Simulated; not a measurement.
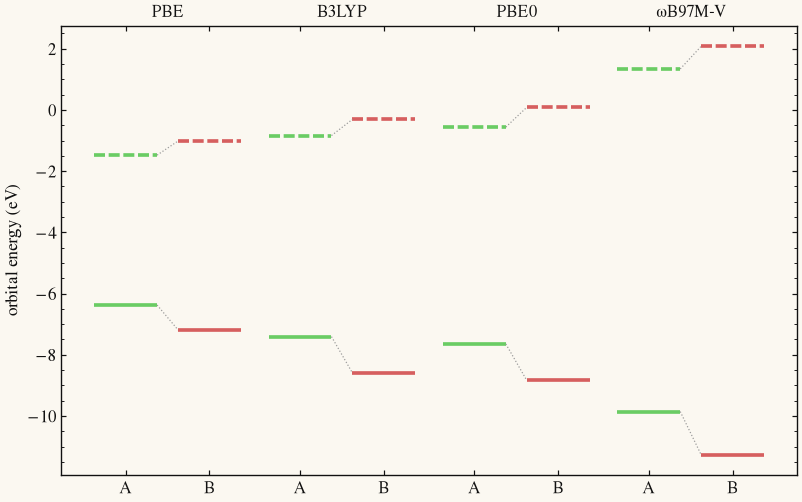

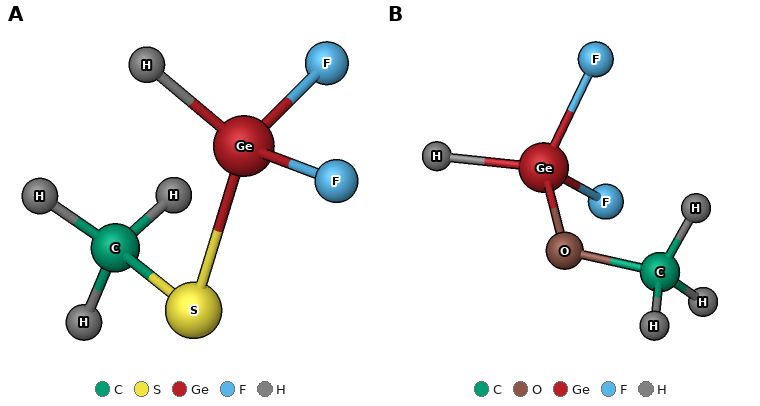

One change: A, CH₄F₂GeS (SMILES C[S][GeH]([F])[F]), becomes B, CH₄F₂GeO (SMILES C[O][GeH]([F])[F]). CH₃S (bound through S) on Ge is replaced by CH₃O (bound through O). HOMO (solid) and LUMO (dashed) computed in def2-TZVPP at PBE0-D4/def2-TZVP geometries, both minima by their frequencies, gas phase. Empty levels above zero depend strongly on the basis.

Q: What does the change do to HOMO and LUMO?

A: PBE: the HOMO falls by 0.81 eV, the LUMO rises by 0.46 eV, and the separation goes from 4.90 to 6.17 eV. B3LYP: the HOMO falls by 1.18 eV, the LUMO rises by 0.53 eV, and the separation goes from 6.57 to 8.28 eV. PBE0: the HOMO falls by 1.19 eV, the LUMO rises by 0.65 eV, and the separation goes from 7.09 to 8.93 eV. ωB97M-V: the HOMO falls by 1.41 eV, the LUMO rises by 0.74 eV, and the separation goes from 11.20 to 13.35 eV.

Q: Do the functionals agree on the effect?

A: They agree on the direction for both levels; the HOMO shift lies between −1.41 and −0.81 eV and the LUMO shift between 0.46 and 0.74 eV, while the separations themselves differ by up to 7.2 eV between functionals.

Note: one conformer of each flexible molecule.
